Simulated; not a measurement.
# Bands, cutoff and cost in G0W0 for GaN (honeycomb monolayer), part 2 of 2

How do accuracy and time trade against each other in G0W0 on GaN (honeycomb monolayer)?

G0W0 on PBE, plane waves, PAW; PAW set soft_1. Known limits of the many-body steps: not at the basis limit; coarse mesh for a sheet; no spin-orbit coupling.

So far. Step 4 (543 empty bands, screening to 110 eV): Against the run with 9×9×1 mesh, 252 empty bands, screening to 66 eV, PAW set soft_1 files, the gap moves by +0.12 eV.

**5. 997 empty bands, screening to 165 eV**

Input file input.yaml:

```yaml
crystal:
  lattice:
    - [3.2121602344, 0.0, 0.0]
    - [-1.6060801172, 2.781812364, 0.0]
    - [0.0, 0.0, 23.2]
  atoms:
    - { symbol: Ga, position: [0.3333333333, 0.6666666667, 0.4999998985] }
    - { symbol: "N", position: [0.6666666667, 0.3333333333, 0.5000001015] }
  periodic: [true, true, false]
kpoints:
  mp_grid: { grid: [9, 9, 1] }
hamiltonian:
  xc: pbe
  pseudopotentials: { kind: paw, paw: { folder: soft_1 } }
scf:
  occupations: { method: fixed }
gw:
  n_empty_bands: 997
  ecut_chi: 165.0
  qp_bands: [v2, c2]
  qp_kpoints: band_edges
  screening: { model: contour_deformation }
```

Run with:

```bash
$ dft run input.yaml --threads 3 --pin off --max-ram 92160MiB --backend cuda --events-out ev --progress --plain --runs-dir out --devices 1 --max-vram 13GiB
```

Numbers of over 12 decimals in the logs are rounded to 6 here.

What it wrote:

```text
[...]
GPUs: using 1 of 1 available (devices: 1).
[...]
GPU FFT provider: cuFFT
GPU libraries: cuBLAS 13.8.2, cuFFT 12.4.0, cuSOLVER 12.3.4
Crystal: 2 atoms, lattice volume = 207.307 Å³
Basis set: ecut = 420 eV, 4085 PW (Γ)
Bands: 13, of which v1, the nominal top of the filled ones, is band 9 counted from 1 (8 counted from 0)
Symmetry: 12 space group operations
[...]
1    11     -0.3594    -2.5768    -1.5994    -4.7094  0.8660     0.1783     0.1738  root
[...]
11     8     -9.5338   -20.0918     3.4913   -15.2597  0.7020   -10.9689   -10.8746  root
    11     9     -5.2936   -21.0767     2.7423   -17.0944  0.7330    -6.5773    -6.5336  root
    11    10     -0.2254    -5.2396    -3.5935    -9.6559  0.7980     0.6138     0.5973  root
    11    11      2.0874    -9.4951    -4.6384   -15.3099  0.7298     3.3237     3.2639  root
[key lines of the parts left out:]
SCF converged after 9 iterations
Free energy (F): -4167.211753 eV
Fermi energy:    -5.293605 eV
```

The job ended after 2.1 min (1 × NVIDIA H100 80GB HBM3 (shared by 6 runs) with 3 threads of AMD EPYC 7R13 (Zen 3), shared host; peak memory 4.4 GiB; 3.7 min of CPU time).

This step gave:

```
bands summed                                 : 1006
plane waves in the screening matrix          : 1015
G0W0 gap on the mesh                         : 4.298 eV
k of the valence top                         : 0.3333, 0.3333, 0
k of the conduction bottom                   : 0, 0, 0
starting gap on the mesh                     : 2.155 eV
least direct G0W0 gap on the computed points : 4.627 eV
```

Against the run with 9×9×1 mesh, 543 empty bands, screening to 110 eV, PAW set soft_1 files, the gap moves by +0.05 eV.

**6. Changing the k mesh: 6×6×1 mesh, 252 empty bands, screening to 66 eV, PAW set soft_1 files**

Only the mesh changes. It samples the long-range screening, which converges on its own terms. Bands and cutoff differ from the step before, so it is read against an earlier run that matches them.

Changes to input.yaml since step 5:

```diff
@@ -10,3 +10,3 @@
 kpoints:
-  mp_grid: { grid: [9, 9, 1] }
+  mp_grid: { grid: [6, 6, 1] }
 hamiltonian:
@@ -17,4 +17,4 @@
 gw:
-  n_empty_bands: 997
-  ecut_chi: 165.0
+  n_empty_bands: 252
+  ecut_chi: 66.0
   qp_bands: [v2, c2]
```

What it wrote:

```text
[...]
GPUs: using 1 of 1 available (devices: 1).
[...]
GPU FFT provider: cuFFT
GPU libraries: cuBLAS 13.8.2, cuFFT 12.4.0, cuSOLVER 12.3.4
Crystal: 2 atoms, lattice volume = 207.307 Å³
Basis set: ecut = 420 eV, 4085 PW (Γ)
Bands: 13, of which v1, the nominal top of the filled ones, is band 9 counted from 1 (8 counted from 0)
Symmetry: 12 space group operations
[...]
5    11      0.9107    -8.4946    -3.6768   -13.4483  0.7653     2.2525     2.1875  root
     6     8     -9.5286   -20.0910     3.8199   -15.2584  0.6992   -10.5929   -10.5413  root
     6     9     -5.2888   -21.0790     3.1311   -17.0921  0.7326    -6.1682    -6.1447  root
     6    10     -0.2238    -5.2340    -3.4821    -9.6547  0.7874     0.7426     0.7148  root
     6    11      2.0916    -9.4943    -4.3699   -15.3072  0.7377     3.6771     3.5347  root ?
[key lines of the parts left out:]
SCF converged after 9 iterations
Free energy (F): -4167.207892 eV
Fermi energy:    -5.288812 eV
```

The job ended after 12 s (1 × NVIDIA H100 80GB HBM3 (shared by 6 runs) with 3 threads; peak memory 1.3 GiB; 10 s of CPU time).

This step gave:

* bands summed: 261
* plane waves in the screening matrix: 247
* G0W0 gap on the mesh: 4.061 eV
* k of the valence top: 0.3333, 0.3333, 0
* k of the conduction bottom: 0, 0, 0
* starting gap on the mesh: 2.154 eV
* least direct G0W0 gap on the computed points: 4.345 eV

Against the run with 9×9×1 mesh, 252 empty bands, screening to 66 eV, PAW set soft_1 files, the gap moves by −0.07 eV.

**7. Changing the k mesh: 3×3×1 mesh, 252 empty bands, screening to 66 eV, PAW set soft_1 files**

Changes to input.yaml since step 6:

```diff
@@ -10,3 +10,3 @@
 kpoints:
-  mp_grid: { grid: [6, 6, 1] }
+  mp_grid: { grid: [3, 3, 1] }
 hamiltonian:
```

What it wrote:

```text
[...]
GPUs: using 1 of 1 available (devices: 1).
[...]
GPU FFT provider: cuFFT
GPU libraries: cuBLAS 13.8.2, cuFFT 12.4.0, cuSOLVER 12.3.4
Crystal: 2 atoms, lattice volume = 207.307 Å³
Basis set: ecut = 420 eV, 4085 PW (Γ)
Bands: 13, of which v1, the nominal top of the filled ones, is band 9 counted from 1 (8 counted from 0)
Symmetry: 12 space group operations
[...]
1    10     -0.4740    -7.6411    -3.6534   -12.1018  0.7414     0.3662     0.3333  root
     1    11      0.0054    -5.8239    -3.2390    -9.7746  0.7479     0.7406     0.7171  root
     2     8     -9.4701   -20.0507     4.1113   -15.2322  0.6643   -10.2077   -10.1774  root
     2     9     -5.2324   -21.0262     3.4287   -17.0443  0.6921    -5.8002    -5.7856  root
     2    10     -0.2280    -5.1878    -3.8416    -9.6450  0.7417     0.4058     0.3876  root
     2    11      2.1371    -9.5275    -4.6037   -15.2747  0.7015     3.3903     3.2806  root ?
[key lines of the parts left out:]
SCF converged after 8 iterations
Free energy (F): -4167.044704 eV
Fermi energy:    -5.232357 eV
```

Elapsed: 8.8 s, on 1 × NVIDIA H100 80GB HBM3 (shared by 6 runs) with 3 threads; peak memory 1.1 GiB; 6.7 s of CPU time.

Numbers from this step:

```yaml
bands_summed: 261
plane_waves_in_the_screening_matrix: 247
g0w0_gap_on_the_mesh: 3.450 eV
k_of_the_valence_top: 0.3333, 0.3333, 0
k_of_the_conduction_bottom: 0, 0, 0
starting_gap_on_the_mesh: 2.124 eV
least_direct_g0w0_gap_on_the_computed_points: 3.740 eV
```

Against the run with 6×6×1 mesh, 252 empty bands, screening to 66 eV, PAW set soft_1 files, the gap moves by −0.61 eV, while the start moved by −0.03 eV.

**8. Changing the k mesh: 12×12×1 mesh, 252 empty bands, screening to 66 eV, PAW set soft_1 files**

Changes to input.yaml since step 7:

```diff
@@ -10,3 +10,3 @@
 kpoints:
-  mp_grid: { grid: [3, 3, 1] }
+  mp_grid: { grid: [12, 12, 1] }
 hamiltonian:
```

What it wrote:

```text
[...]
GPUs: using 1 of 1 available (devices: 1).
[...]
GPU FFT provider: cuFFT
GPU libraries: cuBLAS 13.8.2, cuFFT 12.4.0, cuSOLVER 12.3.4
Crystal: 2 atoms, lattice volume = 207.307 Å³
Basis set: ecut = 420 eV, 4085 PW (Γ)
Bands: 13, of which v1, the nominal top of the filled ones, is band 9 counted from 1 (8 counted from 0)
Symmetry: 12 space group operations
[...]
17    11      1.7622    -9.1125    -4.0848   -14.6273  0.7450     3.2885     3.1922  root
    18     8     -9.5345   -20.0919     3.7805   -15.2598  0.7058   -10.6406   -10.5862  root
    18     9     -5.2943   -21.0753     3.0817   -17.0946  0.7414    -6.2136    -6.1932  root
    18    10     -0.2257    -5.2409    -3.4254    -9.6560  0.7977     0.7885     0.7640  root
    18    11      2.0868    -9.4954    -4.3216   -15.3103  0.7314     3.6827     3.5800  root ?
[key lines of the parts left out:]
SCF converged after 9 iterations
Free energy (F): -4167.211963 eV
Fermi energy:    -5.294277 eV
```

The job ended after 42 s (1 × NVIDIA H100 80GB HBM3 (shared by 6 runs) with 3 threads; peak memory 1.7 GiB).

Numbers from this step:

```
bands summed                                 : 261
plane waves in the screening matrix          : 247
G0W0 gap on the mesh                         : 4.136 eV
k of the valence top                         : 0.3333, 0.3333, 0
k of the conduction bottom                   : 0, 0, 0
starting gap on the mesh                     : 2.156 eV
least direct G0W0 gap on the computed points : 4.407 eV
```

Against the run with 3×3×1 mesh, 252 empty bands, screening to 66 eV, PAW set soft_1 files, the gap moves by +0.69 eV, while the start moved by +0.03 eV.

**9. Convergence and cost**

Times are wall times on 1 × NVIDIA H100 80GB HBM3 (shared by 6 runs) with 3 threads of AMD EPYC 7R13 (Zen 3), shared host, good to a factor of about two.

```csv
mesh,files,frequency,bands summed,cutoff (eV),start (eV),G0W0 (eV),time,host memory (GiB)
9×9×1,PAW set soft_1,contour deformation,98,33,2.155,4.027,16 s,1.1
9×9×1,PAW set soft_1,contour deformation,261,66,2.155,4.132,21 s,1.4
9×9×1,PAW set soft_1,contour deformation,552,110,2.156,4.248,31 s,2.3
9×9×1,PAW set soft_1,contour deformation,1006,165,2.155,4.298,2.1 min,4.4
6×6×1,PAW set soft_1,contour deformation,261,66,2.154,4.061,12 s,1.3
3×3×1,PAW set soft_1,contour deformation,261,66,2.124,3.450,8.8 s,1.1
12×12×1,PAW set soft_1,contour deformation,261,66,2.156,4.136,42 s,1.7
```

The parts of the quasiparticle energy at the two band edges (eV; QP = start + Σx + Σc − Vxc):

```csv
run,edge,start,Σx,Σc,Vxc,Z,QP
98 bands,valence top,-5.29,-21.08,3.26,-17.09,0.75,-6.01
98 bands,conduction bottom,-3.14,-8.74,-2.63,-12.52,0.82,-1.99
261 bands,valence top,-5.29,-21.08,3.09,-17.09,0.74,-6.19
261 bands,conduction bottom,-3.14,-8.74,-2.70,-12.52,0.81,-2.06
552 bands,valence top,-5.29,-21.08,2.89,-17.09,0.74,-6.39
552 bands,conduction bottom,-3.14,-8.74,-2.79,-12.52,0.81,-2.14
1006 bands,valence top,-5.29,-21.08,2.74,-17.09,0.73,-6.53
1006 bands,conduction bottom,-3.14,-8.74,-2.88,-12.52,0.81,-2.24
```

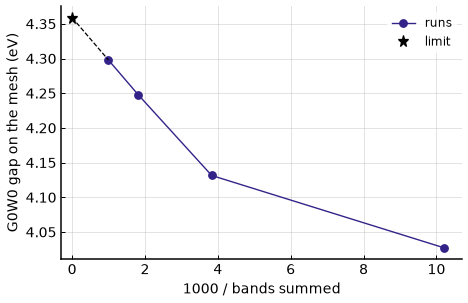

The gap against one over the number of bands; the dashed line carries the two highest rungs to the limit.

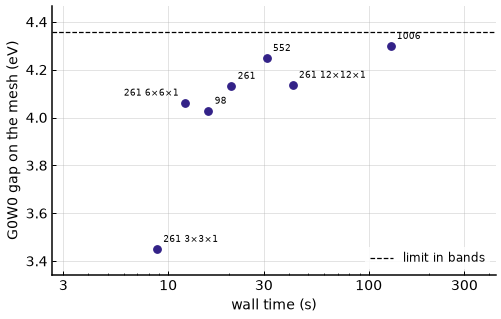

Result against wall time.

**10. Summary of results**

```json
{
  "98 bands, 33 eV": "4.027 eV",
  "261 bands, 66 eV": "4.132 eV",
  "552 bands, 110 eV": "4.248 eV",
  "1006 bands, 165 eV": "4.298 eV",
  "estimated limit in bands and cutoff": "4.36 eV",
  "mesh and start": "9×9×1, PBE"
}
```

What this shows: A line in one over the bands through the two highest rungs gives 4.36 eV, +0.06 eV from the top rung; the pair below gives 4.35 eV, in fair agreement. The rungs stand 0.33 eV (98 bands), 0.23 eV (261 bands), 0.11 eV (552 bands) and 0.06 eV (1006 bands) from it. From 98 to 1006 bands the gap moves by +0.27 eV while the time grows 8.1-fold. Σc changes by −0.52 eV at the valence top and −0.25 eV at the conduction bottom, so the valence edge carries most of the change. On the 6×6×1 mesh in place of 9×9×1 the gap differs by −0.07 eV, of which −0.002 eV is already in the start. On the 3×3×1 mesh in place of 9×9×1 the gap differs by −0.68 eV, of which −0.03 eV is already in the start. On the 12×12×1 mesh in place of 9×9×1 the gap differs by +0.004 eV, of which +0.0002 eV is already in the start. The cheapest rung within 0.1 eV of this estimate is that with 1006 bands (2.1 min). The mesh in the plane is coarse for a sheet; gap and any exciton binding can still move on denser ones. The many-body steps are scalar-relativistic: spin-orbit coupling is not in them.

[Paths, hosts, dates, memory and timing lines, banners, echoed tables and standing remarks are left out of the program output.]

[Logs are printed without paths, hosts, clocks, repeated set-up lines and the standing remarks that a program may print on its own settings, such as how far it seeks lower states.]

[Runs of the session that timed out or met a known fault of the program may be left out.]

[Cells called generated may have been cut or substituted from an entry of the Crystallography Open Database or the Materials Project.]

[Hosts, paths, dates, database ids (printed as entryN), source tags and the programs' standing remarks are cut or masked in the printed files.]
